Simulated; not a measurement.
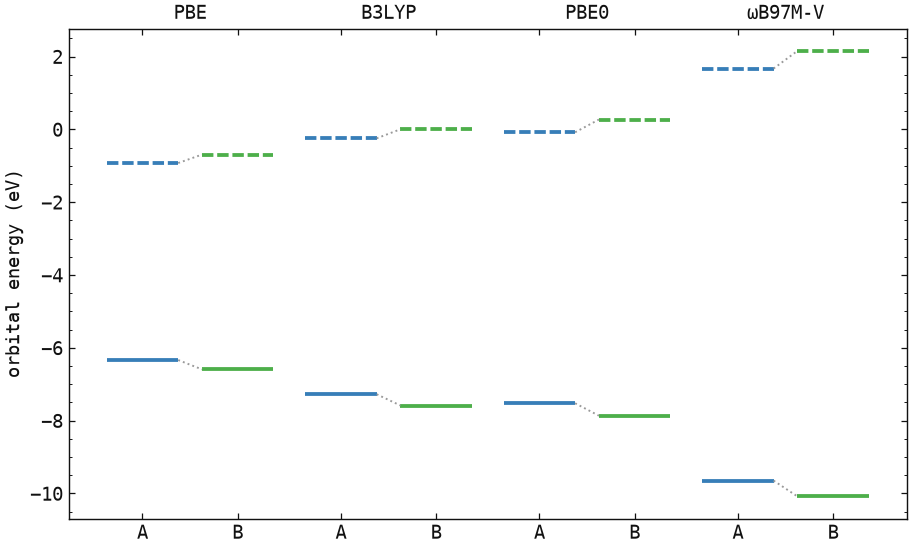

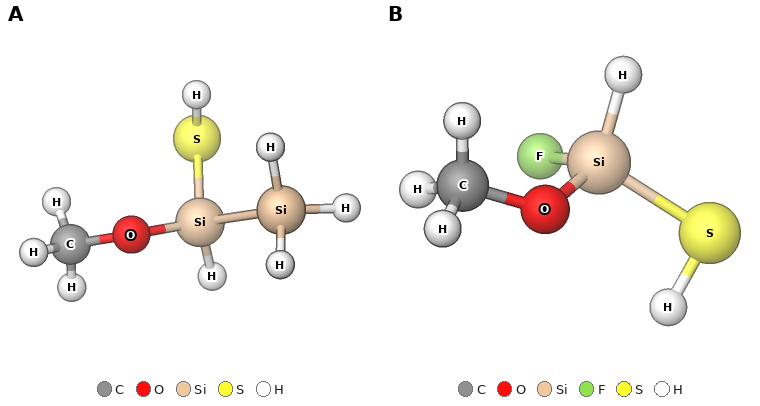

One change: A, CH₈OSSi₂ (SMILES CO[Si@H]([SiH3])S), becomes B, CH₅FOSSi (SMILES CO[Si@H](F)S). SiH₃ on Si is replaced by F. HOMO (solid) and LUMO (dashed) computed in def2-TZVPP at PBE0-D4/def2-TZVP geometries, both minima by their frequencies, gas phase. Empty levels above zero depend strongly on the basis.

What does the change do to HOMO and LUMO?

PBE: the HOMO falls by 0.26 eV, the LUMO rises by 0.23 eV, and the separation goes from 5.41 to 5.90 eV. B3LYP: the HOMO falls by 0.31 eV, the LUMO rises by 0.25 eV, and the separation goes from 7.03 to 7.59 eV. PBE0: the HOMO falls by 0.34 eV, the LUMO rises by 0.35 eV, and the separation goes from 7.44 to 8.14 eV. ωB97M-V: the HOMO falls by 0.43 eV, the LUMO rises by 0.48 eV, and the separation goes from 11.32 to 12.24 eV.

Do the functionals agree on the effect?

They agree on the direction for both levels; the HOMO shift lies between −0.43 and −0.26 eV and the LUMO shift between 0.23 and 0.48 eV, while the separations themselves differ by up to 6.3 eV between functionals.

Note: one conformer of each flexible molecule.
